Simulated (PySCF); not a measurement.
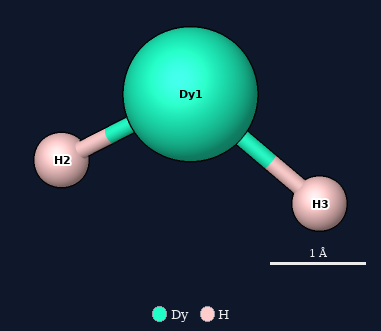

Fig. 1: The input geometry of run A (ball-and-stick view, seen at a tilt; atoms are numbered from 1 in the order of the input). Sticks mark near contacts. Bond lengths as drawn: Dy–H 1.81 Å.

# Two runs on DyH$_{2}$

System: DyH$_{2}$, charge +2.
Method of run A: RKS PBE0, Dy lcecp-2-SVP with ECP54, H def2-SVP; non-relativistic Hamiltonian with a scalar-relativistic core potential; density fitting (PySCF 2.14.0).

Text and figures count atoms from 1; the logs count them from 0 in places.

**The input, run A**
```python
mol = gto.M(atom='''
Dy     0.00000     0.00000    -0.01362
H      1.41631    -0.00000     1.10766
H     -1.41631     0.00000     1.10766''',
    basis={'Dy': 'lcecp-2-SVP', 'H': 'def2-SVP'},
    ecp={'Dy': 'lcecp-2-SVP'},
    charge=2, spin=0)
mf = dft.RKS(mol, xc='PBE0')
mf.grids.atom_grid = (50, 194)  # f atoms: at least (60, 302), unpruned
mf = mf.density_fit()  # Dy AutoAux, H def2-universal-JKFIT
mf.conv_tol = 1e-08; mf.max_cycle = 55
mf.kernel(dm0)
```

The script is an equivalent of the set-up of the self-consistent field. The run itself was carried out by a driver, which started from the orbitals of the step before it where there was one and computed the further properties.

Launched with:
```bash
OMP_NUM_THREADS=2 python <driver script>
```

Hardware: 2 threads of Arm Neoverse V2, 24 GiB of memory available, shared host.

**Output (run A)**
```
init E= -43.9718147348484
  HOMO = -0.808779808020207  LUMO = -0.625086054052907  gap/eV = 4.99856
cycle= 1 E= -44.2470775382388  delta_E= -0.275  |g|= 0.326  |ddm|=  1.9
  HOMO = -0.782571564957901  LUMO = -0.670724608286774  gap/eV = 3.04351
cycle= 2 E= -44.2333718182282  delta_E= 0.0137  |g|= 0.378  |ddm|= 1.35
  HOMO = -0.790377060580983  LUMO = -0.607687453254468  gap/eV = 4.97124
cycle= 3 E= -44.298603219671  delta_E= -0.0652  |g|= 0.0145  |ddm|= 0.703
  HOMO = -0.793600510354975  LUMO = -0.606728497726345  gap/eV = 5.08505
cycle= 4 E= -44.2986529096234  delta_E= -4.97e-05  |g|= 0.00416  |ddm|= 0.0184
  HOMO = -0.79421856158169  LUMO = -0.607868110062369  gap/eV = 5.07085
cycle= 5 E= -44.2986591286087  delta_E= -6.22e-06  |g|= 0.00042  |ddm|= 0.00872
  HOMO = -0.794111230087415  LUMO = -0.607741168338218  gap/eV = 5.07139
cycle= 6 E= -44.2986592357633  delta_E= -1.07e-07  |g|= 8.25e-05  |ddm|= 0.00122
  HOMO = -0.794118424801431  LUMO = -0.607746383735385  gap/eV = 5.07144
cycle= 7 E= -44.2986592413479  delta_E= -5.58e-09  |g|= 8.85e-06  |ddm|= 0.000405
  HOMO = -0.794121838795898  LUMO = -0.607748041606387  gap/eV = 5.07149
Extra cycle  E= -44.2986592414702  delta_E= -1.22e-10  |g|= 4.48e-06  |ddm|= 5.42e-05
converged SCF energy = -44.2986592414702
```

For run B the input was changed thus:
```diff
-Dy     0.00000     0.00000    -0.01362
-H      1.41631    -0.00000     1.10766
-H     -1.41631     0.00000     1.10766''',
+Dy     0.00000     0.00000     0.00000
+H      1.86890     0.00000     0.83640
+H     -1.86890     0.00000     0.83640''',
```

Predict how the results change.

With the same method and basis, run B lies 19.2 kcal/mol higher. The HOMO goes from −21.61 to −20.19 eV. The SCF takes 8 iterations against 7.

**Output (run B)**
```
init E= -43.9188677909612
  HOMO = -0.738424454754222  LUMO = -0.614802917167006  gap/eV = 3.36391
cycle= 1 E= -44.2205843487671  delta_E= -0.302  |g|= 0.295  |ddm|= 1.79
  HOMO = -0.753726333575252  LUMO = -0.68682512379789  gap/eV = 1.82047
cycle= 2 E= -44.1842443604416  delta_E= 0.0363  |g|= 0.383  |ddm|= 1.28
  HOMO = -0.733266934526679  LUMO = -0.605841905753259  gap/eV = 3.46741
cycle= 3 E= -44.2678759400706  delta_E= -0.0836  |g|= 0.02  |ddm|= 0.759
  HOMO = -0.741421698444062  LUMO = -0.609296550351976  gap/eV = 3.59531
cycle= 4 E= -44.268045348287  delta_E= -0.000169  |g|= 0.00252  |ddm|= 0.0409
  HOMO = -0.742053528832393  LUMO = -0.60977255994155  gap/eV = 3.59955
cycle= 5 E= -44.2680509316185  delta_E= -5.58e-06  |g|= 0.00114  |ddm|= 0.0113
  HOMO = -0.742059401198585  LUMO = -0.60956821085361  gap/eV = 3.60527
cycle= 6 E= -44.2680518362535  delta_E= -9.05e-07  |g|= 0.000228  |ddm|= 0.00353
  HOMO = -0.742110694061137  LUMO = -0.609562283329876  gap/eV = 3.60683
cycle= 7 E= -44.2680519178941  delta_E= -8.16e-08  |g|= 3.58e-05  |ddm|= 0.00159
  HOMO = -0.742117821541747  LUMO = -0.609557183791464  gap/eV = 3.60716
cycle= 8 E= -44.2680519199821  delta_E= -2.09e-09  |g|= 6.01e-06  |ddm|= 0.000202
  HOMO = -0.742117603362191  LUMO = -0.609555961627757  gap/eV = 3.60719
Extra cycle  E= -44.268051920087  delta_E= -1.05e-10  |g|= 2.35e-06  |ddm|= 4.33e-05
converged SCF energy = -44.268051920087
```

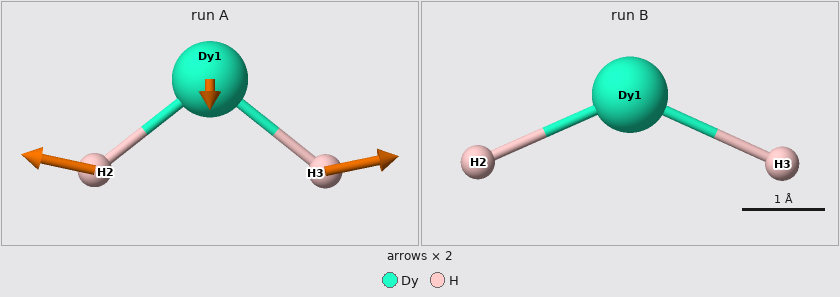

Fig. 2: The two input geometries at one scale (ball-and-stick view, seen on its broad side). The orange arrows on the first give the shifts of the atoms after the best rigid fit, magnified 2 times. The largest moves after the best rigid fit, 0.46 Å, are those of H2 and H3. Largest moves by element: H 0.46 Å, Dy 0.19 Å. Among the contacts that change: Dy1–H2 1.806 → 2.048 Å.

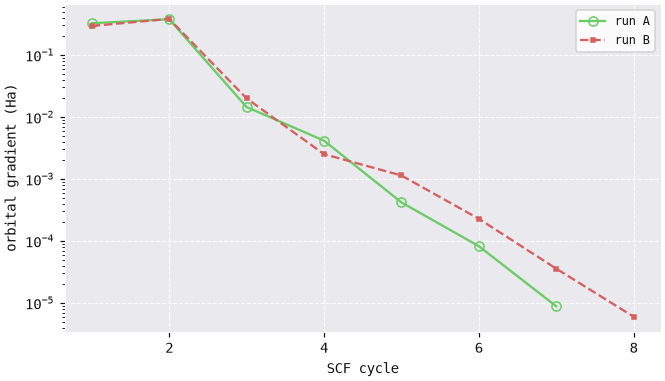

Fig. 3: Convergence of the two runs: orbital gradient against the SCF cycle. Run A takes 7 cycles in all, and run B takes 8.

**The two runs side by side**

| quantity | run A | run B |
| --- | --- | --- |
| outcome | converged | converged |
| total energy (hartree) | −44.298659 | −44.268052 |
| HOMO (eV) | −21.61 | −20.19 |
| LUMO (eV) | −16.54 | −16.59 |
| SCF iterations | 7 | 8 |
| basis functions | 40 | 40 |

Time and hardware: of two timed runs behind this (inputs of 3 atoms), the shorter took 0.3 s of wall time and the longer 1.4 s, on 2 threads of Arm Neoverse V2. The machines were shared, so the times are rough.
